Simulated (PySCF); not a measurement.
**C3H2OS (SMILES S=C1C=CO1): a chain of runs**

We compute a transition-state search (X3LYP-D3(0)/4-31G), then a single-point energy, then the energy (TPSSh-D4/6-31+G*), then the energy of C3H2OS. 

Program for the calculation: PySCF 2.14.0.

2 further runs of the same task are left out: 2 for a faulty analytic Hessian.

**1. The structure to begin with**

C3H2OS: 7 atoms, total charge 0, spin state singlet. SMILES: `S=C1C=CO1`. The run starts from this shape.

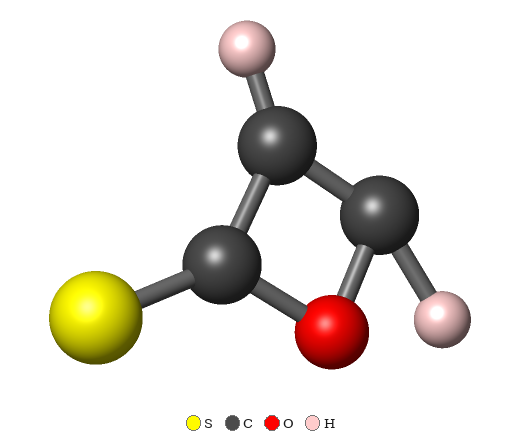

The structure, seen from a chosen angle (sulfur yellow, carbon dark grey, oxygen red, hydrogen pink).

**2. A transition-state search at X3LYP-D3(0)/4-31G (density fitting with cc-pvqz-jkfit, Cartesian functions) (run 1)**

The input, mol.xyz:

```xyz
7

S     -1.265760    -2.003310     0.896470
C     -0.480690    -0.783760     0.231870
C      0.194950     0.467060     0.600850
C      0.442600     0.615160    -0.710970
O     -0.189060    -0.569190    -1.126120
H      0.384190     0.990610     1.510620
H      0.381588     0.245235    -1.940296
```

The input, calc.py:

```python
from pyscf import gto, dft
from pyscf.geomopt.geometric_solver import kernel as optimise

mol = gto.Mole()
mol.atom = 'mol.xyz'
mol.verbose = 3
mol.basis = '4-31g'
mol.cart = True
mol.max_memory = 1860
mol.build()

ks = dft.RKS(mol)
ks.xc = 'x3lyp'
ks = ks.density_fit(auxbasis='cc-pvqz-jkfit')
ks.disp = 'd3zero'
converged, mol_eq = optimise(ks, maxsteps=60, transition=True, hessian=True)
print('converged:', converged)
print(mol_eq.tostring())

ks.reset(mol_eq)
mol = mol_eq
ks.kernel()
etot = ks.e_tot
print('Final energy', etot)
```

Started as:

```bash
$ OMP_NUM_THREADS=1 python calc.py
```

What it wrote:

```text
converged SCF energy = -587.840670668877

WARN: DFTD3 does not support analytical Hessian, using finite difference

WARN: Mole.unit (angstrom) is changed to Bohr

[... 91 lines left out ...]
Note: Free energy does not include contribution from imaginary mode(s)
[... 51 lines left out ...]
converged SCF energy = -587.845944727757
[... 156 lines left out ...]
converged SCF energy = -587.856049793971
[... 155 lines left out ...]
converged SCF energy = -587.899065023275
[... 155 lines left out ...]
converged SCF energy = -587.90423709254
[... 158 lines left out ...]
converged SCF energy = -587.906322922754
[... 145 lines left out ...]
Converged! =D
[... 1 line left out ...]
converged: True
S          -1.21619119       -1.89094365        1.03115381
C          -0.46807704       -0.77403842        0.07602226
C           0.20980159        0.50895873        0.51085252
C           0.61979872        0.98758722       -0.64443418
O          -0.38042829       -0.89930947       -1.26313716
H           0.28528583        0.85437715        1.52488446
H           0.29085614        0.20805928       -1.61010943
converged SCF energy = -587.906327021977
Final energy -587.9063270219771
```

Wall time 3.6 min (1 thread of Arm Neoverse V2, shared host); peak memory 0.81 GiB.

Step by step:

```
step  energy from the first frame kept (eV)  largest force (eV/Å)
   0                                 0.0000                5.8336
   2                                -0.1435                4.8034
   4                                -0.1976                3.0745
   6                                -0.2238                3.0386
   8                                -0.4185                2.7448
  10                                -0.8274                3.0480
  12                                -1.3073                2.7992
  14                                -1.5890                3.8979
  16                                -1.2701                3.5208
  18                                -1.6430                1.6039
  20                                -1.7297                1.0912
  22                                -1.7738                0.3477
  24                                -1.7864                0.0656
  26                                -1.7865                0.0468
  28                                -1.7865                0.0447
  30                                -1.7866                0.0096
  31                                -1.7866                0.0017
```

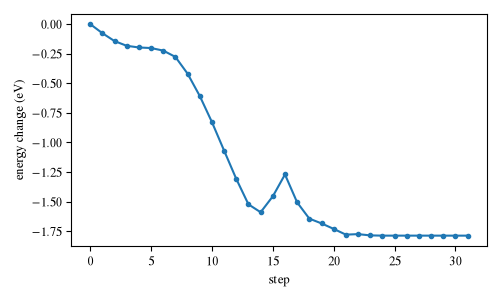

Energy along the run.

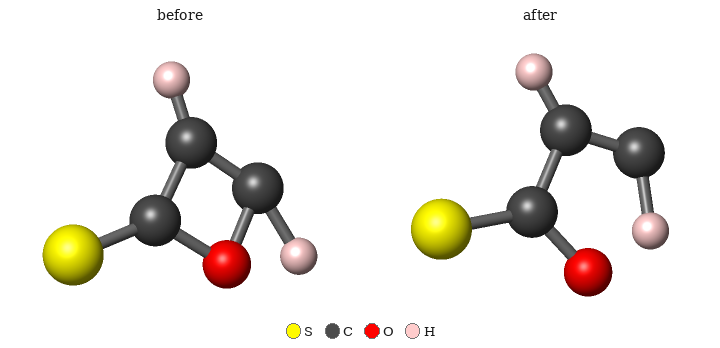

Before and after, at one scale.

After the run. Bond lengths: S1–C2 1.649 Å, C2–C3 1.515 Å, C3–C4 1.316 Å, C2–O5 1.348 Å, C3–H6 1.074 Å, C4–H7 1.284 Å. Angles: S1–C2–C3 127.6°, S1–C2–O5 122.8°, C3–C2–O5 109.6°, C2–C3–C4 101.3°, C2–C3–H6 125.1°, C4–C3–H6 133.6°, C3–C4–H7 111.1°. A long bond or contact: C4–O5 2.223 Å.

**3. A single-point energy at X3LYP-D3(0)/4-31G (density fitting with cc-pvqz-jkfit, Cartesian functions) (run 4)**

The input, start.xyz:

```xyz
7
C3H2OS
S     -1.265760    -2.003310     0.896470
C     -0.480690    -0.783760     0.231870
C      0.194950     0.467060     0.600850
C      0.442600     0.615160    -0.710970
O     -0.189060    -0.569190    -1.126120
H      0.384190     0.990610     1.510620
H      0.913770     1.283420    -1.402720
```

The input, run.py:

```python
from pyscf import gto, dft

system = gto.M(
    atom='start.xyz',
    verbose=3,
    charge=0,
    basis='4-31g',
    max_memory=1860,
    cart=True,
)

myscf = dft.RKS(system)
myscf.xc = 'x3lyp'
myscf = myscf.density_fit(auxbasis='cc-pvqz-jkfit')
myscf.disp = 'd3zero'
myscf.kernel()

e_tot = myscf.e_tot
print('E = %.10f Eh' % e_tot)
```

Started as:

```bash
$ OMP_NUM_THREADS=1 python run.py
```

What it wrote:

```text
converged SCF energy = -587.992829550536
E = -587.9928295505 Eh
```

It took 4.5 s on 1 thread of Arm Neoverse V2, shared host; peak memory 0.31 GiB.

**4. The energy at TPSSh-D4/6-31+G(d) (density fitting with cc-pvdz-jkfit, Cartesian functions) (run 5)**

The input, run.py:

```python
from pyscf import gto, dft

mol = gto.M(
    atom=[
    ('S', (-1.216191, -1.890944, 1.031154)),
    ('C', (-0.468077, -0.774038, 0.076022)),
    ('C', (0.209802, 0.508959, 0.510853)),
    ('C', (0.619799, 0.987587, -0.644434)),
    ('O', (-0.380428, -0.899309, -1.263137)),
    ('H', (0.285286, 0.854377, 1.524884)),
    ('H', (0.290856, 0.208059, -1.610109)),
],
    cart=True,
    spin=0,
    basis='6-31+g*',
    max_memory=1860,
    verbose=4,
)

mf = dft.RKS(mol, xc='tpssh')
mf = mf.density_fit(auxbasis='cc-pvdz-jkfit')
mf.disp = 'd4'
mf.kernel()

etot = mf.e_tot
print('E = %.10f Eh' % etot)
dip = mf.dip_moment()
pop, q = mf.mulliken_pop()
```

Started as:

```bash
$ OMP_NUM_THREADS=1 python run.py
```

What it wrote:

```text
PySCF version 2.14.0

[... 84 lines left out ...]
converged SCF energy = -588.768482230626
[... 1 line left out ...]
Dipole moment(X, Y, Z, Debye):  0.93807,  1.90641,  1.22341
[... 111 lines left out ...]
charge of    6H =      0.33202
```

Run time: 19 s. Hardware: 1 thread of Arm Neoverse V2, shared host; peak memory 0.52 GiB.

**5. A single-point energy at TPSSh-D4/6-31+G(d) (density fitting with cc-pvdz-jkfit, Cartesian functions) (run 6)**

The input, run.py:

```python
from pyscf import gto, dft

system = gto.M(
    atom=[
    ('S', (-1.265760, -2.003310, 0.896470)),
    ('C', (-0.480690, -0.783760, 0.231870)),
    ('C', (0.194950, 0.467060, 0.600850)),
    ('C', (0.442600, 0.615160, -0.710970)),
    ('O', (-0.189060, -0.569190, -1.126120)),
    ('H', (0.384190, 0.990610, 1.510620)),
    ('H', (0.913770, 1.283420, -1.402720)),
],
    cart=True,
    charge=0,
    max_memory=1860,
    basis='6-31+g*',
    verbose=4,
)

ks = dft.RKS(system)
ks.xc = 'tpssh'
ks = ks.density_fit(auxbasis='cc-pvdz-jkfit')
ks.disp = 'd4'
ks.kernel()

energy = ks.e_tot
print('Final energy', energy)
ks.analyze()
```

Started as:

```bash
$ OMP_NUM_THREADS=1 python run.py
```

What it wrote:

```text
PySCF version 2.14.0

[... 96 lines left out ...]
MO #5   energy= -10.1566183147304  occ= 2
[... 13 lines left out ...]
MO #19  energy= -0.364152591262306 occ= 2
[... 13 lines left out ...]
MO #33  energy= 0.0881822176650751 occ= 0
[... 13 lines left out ...]
MO #47  energy= 0.262612457557198  occ= 0
[... 13 lines left out ...]
MO #61  energy= 0.760210157244153  occ= 0
[... 13 lines left out ...]
MO #75  energy= 1.24161204338824   occ= 0
[... 13 lines left out ...]
MO #89  energy= 2.22189654567364   occ= 0
[... 13 lines left out ...]
MO #103 energy= 4.48300824683184   occ= 0
[... 113 lines left out ...]
Dipole moment(X, Y, Z, Debye):  1.56194,  2.71822,  0.04402
```

Run time: 17 s. Hardware: 1 thread of Arm Neoverse V2, shared host; peak memory 0.52 GiB.

**6. What came out**

| quantity | value |
| --- | --- |
| run 1, X3LYP-D3(0)/4-31G: total energy at the end | -587.90633 Eh |
| run 1, X3LYP-D3(0)/4-31G: dipole moment | 2.84 D |
| run 1, X3LYP-D3(0)/4-31G: HOMO energy | -7.18 eV |
| run 1, X3LYP-D3(0)/4-31G: LUMO energy | -4.36 eV |
| run 1, X3LYP-D3(0)/4-31G: HOMO–LUMO gap | 2.82 eV |
| run 1, X3LYP-D3(0)/4-31G: dispersion energy | -5.63 kJ/mol |
| run 4, X3LYP-D3(0)/4-31G: total energy | -587.99283 Eh |
| run 4, X3LYP-D3(0)/4-31G: dipole moment | 3.10 D |
| run 4, X3LYP-D3(0)/4-31G: HOMO energy | -6.83 eV |
| run 4, X3LYP-D3(0)/4-31G: LUMO energy | -2.64 eV |
| run 4, X3LYP-D3(0)/4-31G: HOMO–LUMO gap | 4.19 eV |
| run 4, X3LYP-D3(0)/4-31G: dispersion energy | -5.83 kJ/mol |
| run 5, TPSSh-D4/6-31+G*: total energy | -588.76848 Eh |
| run 5, TPSSh-D4/6-31+G*: dipole moment | 2.45 D |
| run 5, TPSSh-D4/6-31+G*: HOMO energy | -7.12 eV |
| run 5, TPSSh-D4/6-31+G*: LUMO energy | -4.90 eV |
| run 5, TPSSh-D4/6-31+G*: HOMO–LUMO gap | 2.22 eV |
| run 5, TPSSh-D4/6-31+G*: dispersion energy | -19.82 kJ/mol |
| run 6, TPSSh-D4/6-31+G*: total energy | -588.86836 Eh |
| run 6, TPSSh-D4/6-31+G*: dipole moment | 3.14 D |
| run 6, TPSSh-D4/6-31+G*: HOMO energy | -6.58 eV |
| run 6, TPSSh-D4/6-31+G*: LUMO energy | -3.23 eV |
| run 6, TPSSh-D4/6-31+G*: HOMO–LUMO gap | 3.35 eV |
| run 6, TPSSh-D4/6-31+G*: dispersion energy | -18.68 kJ/mol |

In words: Mulliken charges (run 5, TPSSh-D4/6-31+G*) run from -0.42 on C4 to +0.33 on H7; in a basis this large or diffuse they mean little.
